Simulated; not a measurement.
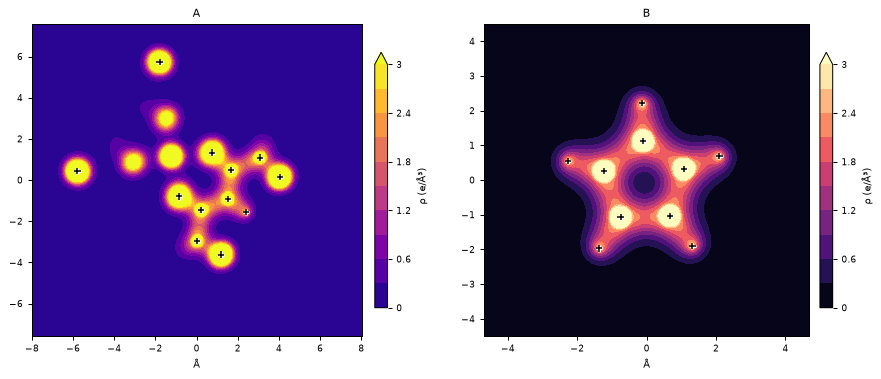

The electron density of 2 systems, each on a plane through atoms (crosses mark nuclei in the plane).

Level of theory: RKS PBE0-D4/def2-TZVP.

System 1: C₁₁H₁₀O₃Ti (TiCp2(CO3)), the plane of atoms C13, C12 and H17. Geometry: r2SCAN-D4/def2-SVP.

```yaml
atoms:
  - { symbol: Ti, position_ang: [0.2751, 0.0021, 0.0032] }
  - { symbol: C, position_ang: [-1.6510, 0.1766, 1.4400] }
  - { symbol: C, position_ang: [-0.7285, 1.1807, 1.8245] }
  - { symbol: C, position_ang: [0.4374, 0.5371, 2.3263] }
  - { symbol: C, position_ang: [0.2470, -0.8582, 2.2234] }
  - { symbol: C, position_ang: [-1.0385, -1.0869, 1.6541] }
  - { symbol: H, position_ang: [-2.6440, 0.3445, 1.0236] }
  - { symbol: H, position_ang: [-0.8756, 2.2592, 1.7414] }
  - { symbol: H, position_ang: [1.3474, 1.0382, 2.6533] }
  - { symbol: H, position_ang: [0.9856, -1.6229, 2.4603] }
  - { symbol: H, position_ang: [-1.4781, -2.0614, 1.4345] }
  - { symbol: C, position_ang: [-1.4837, -0.6095, -1.4838] }
  - { symbol: C, position_ang: [-0.2941, -1.1807, -1.9984] }
  - { symbol: C, position_ang: [0.5741, -0.1243, -2.3756] }
  - { symbol: C, position_ang: [-0.0711, 1.1007, -2.0883] }
  - { symbol: C, position_ang: [-1.3426, 0.8077, -1.5274] }
  - { symbol: H, position_ang: [-2.3468, -1.1586, -1.1076] }
  - { symbol: H, position_ang: [-0.0546, -2.2440, -2.0450] }
  - { symbol: H, position_ang: [1.5949, -0.2391, -2.7404] }
  - { symbol: H, position_ang: [0.3684, 2.0915, -2.2059] }
  - { symbol: H, position_ang: [-2.0807, 1.5392, -1.1978] }
  - { symbol: O, position_ang: [1.8584, 1.1105, 0.0246] }
  - { symbol: C, position_ang: [2.6576, 0.0280, -0.0032] }
  - { symbol: O, position_ang: [3.8613, 0.0411, -0.0095] }
  - { symbol: O, position_ang: [1.8820, -1.0715, -0.0264] }
```

System 2: C₁₀H₂F₁₂O₅Ti (TiO(hfac)2), the plane of atoms C18, C23 and C24. Geometry: r2SCAN-D4/def2-SVP; not at a stationary point (largest force 0.6 eV/Å).

```
atom    x (Å)    y (Å)    z (Å)
  Ti   0.0026  -0.0015   0.8491
   O   0.0075  -0.0042   2.4419
   O   1.9456  -0.0066   0.3084
   C   2.7569   0.9255   0.0427
   C   4.1979   0.4502  -0.1861
   F   4.2355  -0.3697  -1.2403
   F   4.6335  -0.2134   0.8845
   F   5.0288   1.4735  -0.4180
   C   2.4391   2.2837  -0.0804
   C   1.1033   2.6866   0.0369
   C   0.7193   4.1529  -0.2012
   F   0.0979   4.6405   0.8728
   F  -0.1092   4.2336  -1.2463
   F   1.7914   4.9137  -0.4528
   O   0.1219   1.9365   0.3057
   H   3.2138   3.0100  -0.3174
   O  -1.9437   0.0055   0.3204
   C  -2.7567  -0.9257   0.0564
   C  -4.1990  -0.4496  -0.1620
   F  -4.2430   0.3740  -1.2130
   F  -4.6280   0.2101   0.9136
   F  -5.0312  -1.4721  -0.3925
   C  -2.4396  -2.2834  -0.0734
   C  -1.1031  -2.6867   0.0343
   C  -0.7205  -4.1522  -0.2113
   F  -0.0927  -4.6435   0.8573
   F   0.1017  -4.2292  -1.2616
   F  -1.7942  -4.9121  -0.4591
   O  -0.1201  -1.9375   0.2997
   H  -3.2158  -3.0089  -0.3083
```

> Which map belongs to which system?

Panel A is system 2, C₁₀H₂F₁₂O₅Ti: the plane holds F, O, C and H. C–O (1.26 Å): the density is about 2.9 e/Å³ at the midpoint. Panel B is system 1, C₁₁H₁₀O₃Ti: the plane holds C and H. C–C (1.42 Å): ρ at the midpoint is about 2 e/Å³.

Of two timed runs behind this (PBE0-D4/def2-TZVP single point; inputs of 25 to 30 atoms), the shorter took 9.5 s of wall time and the longer 14 s, on one NVIDIA H100 GPU, with 2 threads of AMD EPYC 7R13. Launch command: `dft run in.yaml --threads 2 --pin off --events-out ev --progress --plain --max-ram 32768MiB --backend cuda --devices 0, --max-vram 18GiB`. The hosts and some GPUs were shared, so the times are rough. The program was a development build.
